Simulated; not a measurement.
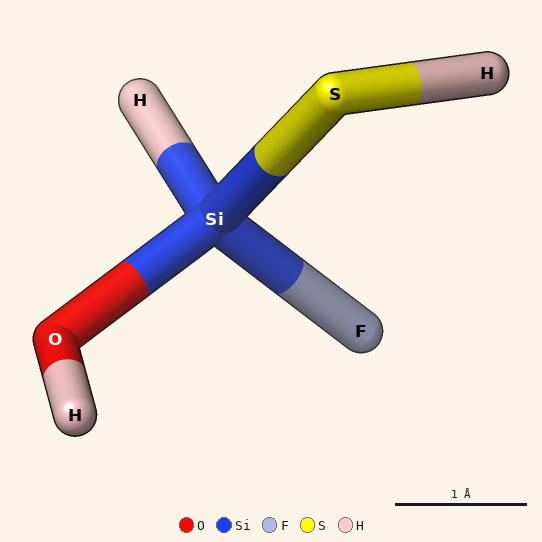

The structure as it stands in the input.

Input file:

```yaml
crystal:
  periodic: [false, false, false]
  atoms:
    - {symbol: O, position_ang: [-1.252697, 1.036702, -0.295582]}
    - {symbol: Si, position_ang: [-0.023336, 0.209850, 0.369331]}
    - {symbol: F, position_ang: [1.374209, 0.953751, 0.184323]}
    - {symbol: S, position_ang: [0.135034, -1.677125, -0.592281]}
    - {symbol: H, position_ang: [-1.313727, 1.078416, -1.251870]}
    - {symbol: H, position_ang: [-0.291261, 0.148577, 1.813827]}
    - {symbol: H, position_ang: [1.432978, -1.818173, -0.273348]}
basis:
  gaussian: {orbitals: def2-SVP}
hamiltonian: {xc: {name: revPBE}}
md: {timestep: 1 fs, n_steps: 20, ensemble: nve, temperature: 1000, initial_velocities: maxwell_boltzmann, seed: 264}
```

Command:

```sh
dft run in.yaml --threads 2 --pin off --events-out ev --progress --plain --max-ram 4352MiB
```

Result (its end):

```
mean field -23513.79473281 eV, -864.1160182081 hartree, gradient 7.8e-6 eV, S^2 0.000000; 1 other end points of the search recorded, 0 dependent functions left out
the calculation of the forces begins
reference -23513.79476888 eV, -864.1160195338 hartree; 25, 25 occupied and 54, 54 virtual orbitals, 866 factors
md step    20: t =    20.00 fs  T =   313.3 K  F+E_penalty+E_count = -23513.79473281 eV  E_kin = 0.202483 eV  conserved = -23513.59224936 eV  (28 SCF iters)
Total energy: -23513.79476888 eV, -864.1160195338 hartree
Atom 0 at    -1.434717     1.089517    -0.274508 Å, force     1.543407    -0.517809    -0.529486 eV/Å
Atom 1 at    -0.028305     0.242396     0.298069 Å, force    -0.137703     0.738105     2.207691 eV/Å
Atom 2 at     1.537586     0.981650     0.264568 Å, force    -2.092433    -0.763016    -0.375403 eV/Å
Atom 3 at     0.140340    -1.754559    -0.582536 Å, force     0.348994     0.497983    -0.087538 eV/Å
Atom 4 at    -1.530924     1.220364    -1.258518 Å, force     0.240195    -0.221850     0.899637 eV/Å
Atom 5 at    -0.380784     0.148840     1.930021 Å, force     0.472913     0.186405    -2.147090 eV/Å
Atom 6 at     1.519156    -1.768449    -0.554237 Å, force    -0.375374     0.080182     0.032188 eV/Å
Dipole moment:    -0.002710    -0.039504    -0.338045 e Å
```

The calculation finished and met its thresholds.

Timing: the calculation behind this (7 atoms in its input) needed 22 s (wall time) on 2 threads of Arm Neoverse V2. The host was shared, so the time is rough. The program was a development build.
